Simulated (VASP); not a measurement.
# The band structure of SnSe₂, by element

A single layer of SnSe₂ with a hexagonal cell, 3.2 Å from its lowest to its highest nuclei, a = 3.855 Å in the plane. Calculated in VASP with the PBE functional (a plane-wave cutoff of 300 eV and 9 × 9 × 1 k-points). The size of the dots shows how much of each state lies on each element, as shares of the weight projected on atoms.

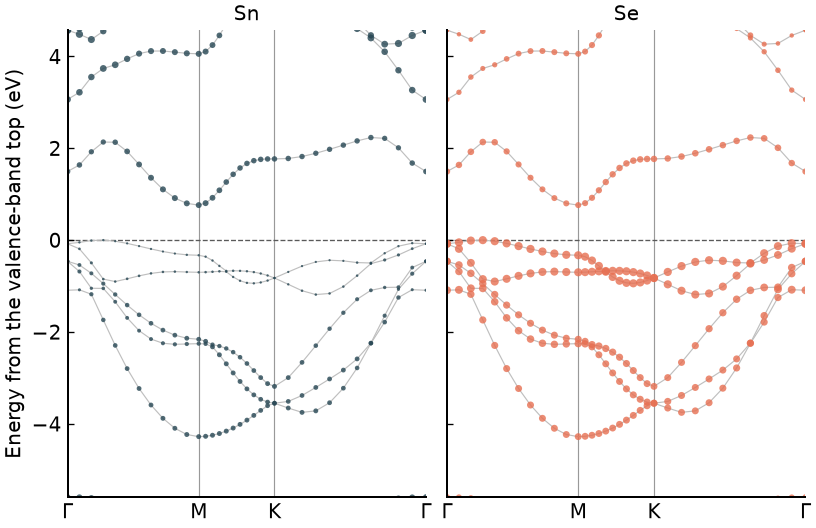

At the valence-band top, between Γ and M (about 27 % of the way from Γ), 92 % of the weight lies on Se and 8 % on Sn. At the conduction-band bottom, at M, 51 % of the weight lies on Se and 49 % on Sn. On the lines shown, the highest filled state is between Γ and M (about 27 % of the way from Γ), the lowest empty one at M. That makes an indirect gap of 0.76 eV. Vertical transitions start at 1.09 eV, at M. Spin–orbit coupling is left out.

Cost of the run (VASP, SCF and bands, PBE, SnSe2, 3 atoms, k-mesh 9×9×1, cutoff 300 eV): 15 s of wall time on 8 MPI ranks of Intel Xeon 6975P-C (Granite Rapids), shared host.
